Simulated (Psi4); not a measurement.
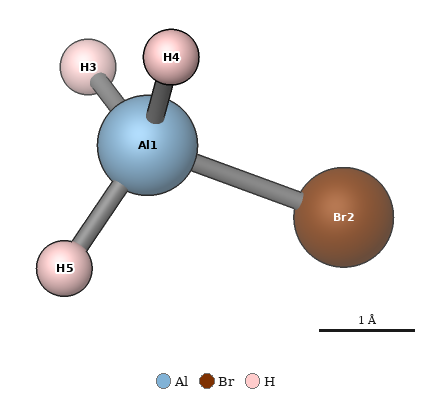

The input geometry (ball-and-stick view, seen at a tilt; atoms are numbered from 1 in the order of the input). Sticks mark near contacts. Bond lengths as drawn: Al–Br 2.30 Å and Al–H 1.60 Å.

## Run report: AlH$_{3}$Br (charge −1), single-point calculation

- system: AlH$_{3}$Br, charge −1, SMILES [H][Al-]([H])([H])[Br]
- method: HF/STO-3G, RHF (Psi4 1.11)

The geometry comes from this level: GFN2-xTB.

Log:
```
Psi4 1.11 release

   => Loading Basis Set <=

    Name: STO-3G
    Role: ORBITAL
    Keyword: BASIS

         ---------------------------------------------------------
                                   SCF
                              RHF Reference
                        1 Threads,   1525 MiB Core
         ---------------------------------------------------------

  ==> Geometry <==

    Molecular point group: c1
    Full point group: C1

    Geometry (in Angstrom), charge = -1, multiplicity = 1:

       Center              X                  Y                   Z               Mass
    ------------   -----------------  -----------------  -----------------  -----------------
         AL          -0.008067912887     0.015222939895    -1.655887599551    26.981538530000
         BR           0.003192087113    -0.005947060105     0.647412400449    78.918337600000
         H            1.523912087113     0.024552939895    -2.132677599551     1.007825032230
         H           -0.783097912887     1.345942939895    -2.101927599551     1.007825032230
         H           -0.774777912887    -1.312357060105    -2.129907599551     1.007825032230

  Running in c1 symmetry.

  Rotational constants: A =      2.36610  B =      0.13568  C =      0.13568 [cm^-1]
  Rotational constants: A =  70933.98792  B =   4067.67284  C =   4067.59845 [MHz]
  Nuclear repulsion =  135.541420392555011

  Charge       = -1
  Multiplicity = 1
  Electrons    = 52
  Nalpha       = 26
  Nbeta        = 26

  ==> Algorithm <==

  SCF Algorithm Type is PK.
  DIIS enabled.
  MOM disabled.
  Fractional occupation disabled.
  Guess Type is SAD.
  Energy threshold   = 1.00e-09
  Density threshold  = 1.00e-08
  Integral threshold = 1.00e-12

  ==> Primary Basis <==

  Basis Set: STO-3G
    Blend: STO-3G
    Number of shells: 16
    Number of basis functions: 30
    Number of Cartesian functions: 31
    Spherical Harmonics?: true
    Max angular momentum: 2

  ==> Integral Setup <==

  Using in-core PK algorithm.
   Calculation information:
      Number of atoms:                   5
      Number of AO shells:              16
      Number of primitives:             48
      Number of atomic orbitals:        31
      Number of basis functions:        30

      Integral cutoff                 1.00e-12
      Number of threads:                 1

  Performing in-core PK
  Using 216690 doubles for integral storage.
  We computed 7886 shell quartets total.
  Whereas there are 9316 unique shell quartets.

  ==> DiskJK: Disk-Based J/K Matrices <==

    J tasked:                  Yes
    K tasked:                  Yes
    wK tasked:                  No
    Memory [MiB]:             1144
    Schwarz Cutoff:          1E-12

  Minimum eigenvalue in the overlap matrix is 3.4031288932E-01.
  Reciprocal condition number of the overlap matrix is 1.8653154370E-01.
    Using symmetric orthogonalization.

  ==> Pre-Iterations <==

  SCF Guess: Superposition of Atomic Densities via on-the-fly atomic UHF (no occupation information).

   -------------------------
    Irrep   Nso     Nmo
   -------------------------
     A         30      30
   -------------------------
    Total      30      30
   -------------------------

  ==> Iterations <==

                        Total Energy        Delta E     RMS |[F,P]|

   @RHF iter SAD: -2782.63507976351957   -2.78264e+03   0.00000e+00
   @RHF iter   1: -2785.35114206877506   -2.71606e+00   5.60933e-03 DIIS/ADIIS
   @RHF iter   2: -2785.37632188520411   -2.51798e-02   8.75642e-04 DIIS/ADIIS
   @RHF iter   3: -2785.37684825050155   -5.26365e-04   1.65917e-04 DIIS/ADIIS
   @RHF iter   4: -2785.37688429951322   -3.60490e-05   2.04401e-05 DIIS
   @RHF iter   5: -2785.37688482607655   -5.26563e-07   1.40495e-06 DIIS
   @RHF iter   6: -2785.37688482841713   -2.34058e-09   1.01226e-07 DIIS
   @RHF iter   7: -2785.37688482842395   -6.82121e-12   8.59755e-09 DIIS
  Energy and wave function converged.

  ==> Post-Iterations <==

    Orbital Energies [Eh]
    ---------------------

    Doubly Occupied:

       1A   -484.101376     2A    -62.834772     3A    -57.528185
       4A    -57.383595     5A    -57.382560     6A    -57.382560
       7A     -8.796398     8A     -6.545048     9A     -6.538308
      10A     -6.538307    11A     -4.454399    12A     -2.684738
      13A     -2.682958    14A     -2.682955    15A     -1.898599
      16A     -1.896409    17A     -1.896407    18A     -1.890296
      19A     -1.890296    20A     -0.586392    21A     -0.272938
      22A     -0.112913    23A     -0.112737    24A     -0.089764
      25A     -0.048163    26A     -0.048099

    Virtual:

      27A      0.709930    28A      0.798924    29A      0.882817
      30A      0.883413

    Final Occupation by Irrep:
              A
    DOCC [    26 ]
    NA   [    26 ]
    NB   [    26 ]

  @RHF Final Energy: -2785.37688482842395

   => Energetics <=

    Nuclear Repulsion Energy =            135.5414203925550112
    One-Electron Energy =               -4185.2782683387240468
    Two-Electron Energy =                1264.3599631177446554
    Total Energy =                      -2785.3768848284244086

Computation Completed

Properties will be evaluated at   0.000000,   0.000000,   0.000000 [a0]

Properties computed using the SCF density matrix

 Multipole Moments:

 ------------------------------------------------------------------------------------
     Multipole            Electronic (a.u.)      Nuclear  (a.u.)        Total (a.u.)
 ------------------------------------------------------------------------------------

 L = 1.  Multiply by 2.5417464519 to convert [e a0] to [Debye]
 Dipole X            :          0.0616855           -0.0512561            0.0104294
 Dipole Y            :         -0.1042397            0.0904989           -0.0137408
 Dipole Z            :         11.4172980           -9.8863244            1.5309736
 Magnitude           :                                                    1.5310708

 ------------------------------------------------------------------------------------

	total time  =          1 seconds =       0.02 minutes
```

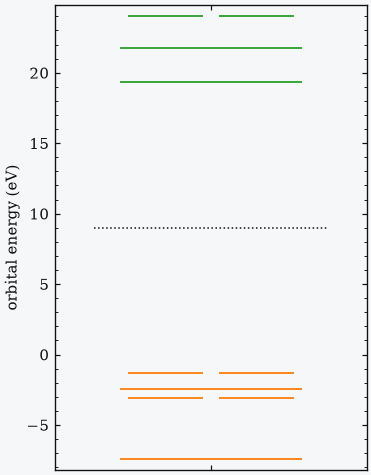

Orbital energies near the frontier; the dotted line parts filled from empty levels, and levels within 0.02 eV of each other stand side by side. Highest filled −1.31 eV, lowest empty 19.32 eV, 20.63 eV apart.

The run was set up as follows.

Input file (job.py):
```python
import psi4

psi4.set_memory('1600 MB')
psi4.set_num_threads(1)
psi4.set_output_file('psi4.out', False)

with open('albrh3.xyz') as f:
    atoms = ''.join(f.readlines()[2:])
m = psi4.geometry('-1 1\n' + atoms + 'symmetry c1')

options = {'basis': 'STO-3G', 'reference': 'rhf', 'puream': True, 'e_convergence': 1e-09, 'd_convergence': 1e-08, 'scf_type': 'pk'}
psi4.set_options(options)

E, wfn = psi4.energy('scf', return_wfn=True)
print('E =', round(E, 9))
```

File albrh3.xyz:
```
5
AlBrH3
Al    -0.000300     0.001740    -0.181290
Br     0.010960    -0.019430     2.122010
H      1.531680     0.011070    -0.658080
H     -0.775330     1.332460    -0.627330
H     -0.767010    -1.325840    -0.655310
```

Launch command:
```bash
python job.py
```

Key numbers:

- outcome: converged
- total energy: −2785.376885 hartree
- basis functions: 30
- HOMO: −1.31 eV
- LUMO: 19.32 eV
- hardware: 1 thread of Intel Xeon @ 3.00GHz (Skylake/Cascade Lake), 64 GiB of memory available, shared host
- wall time: 1.8 s
- peak memory: 0.2 GiB
